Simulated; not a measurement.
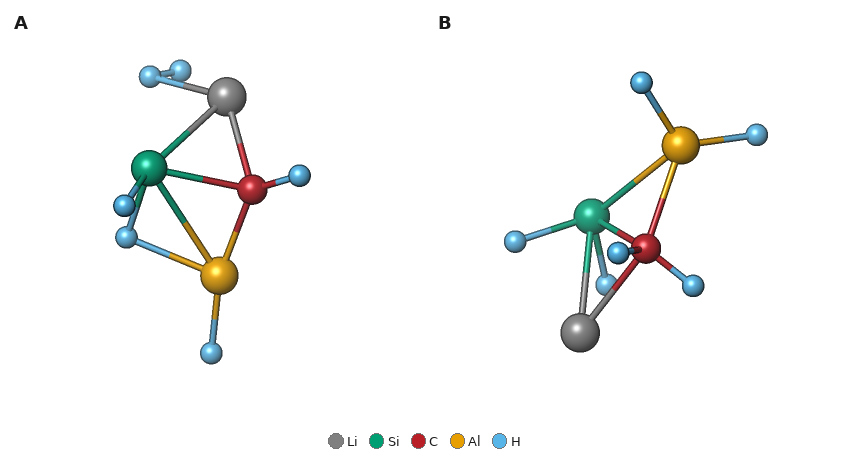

2 stationary structures of one formula. Geometries: PBE-D4/def2-SVP. Electronic energies: PBE-D4/def2-SVP, without zero-point energy. No frequency run is at hand to confirm each as a minimum. Each is one conformer, not always the lowest.

### Rank them by energy, lowest first.

B is lowest; A lies 191.1 kJ/mol above it.

Time and hardware: of two timed runs behind this (inputs of 10 atoms), the shorter took 31 s of wall time and the longer 70 s, on 2 threads of Arm Neoverse V2. The hosts were shared with other jobs. The program was a development build.
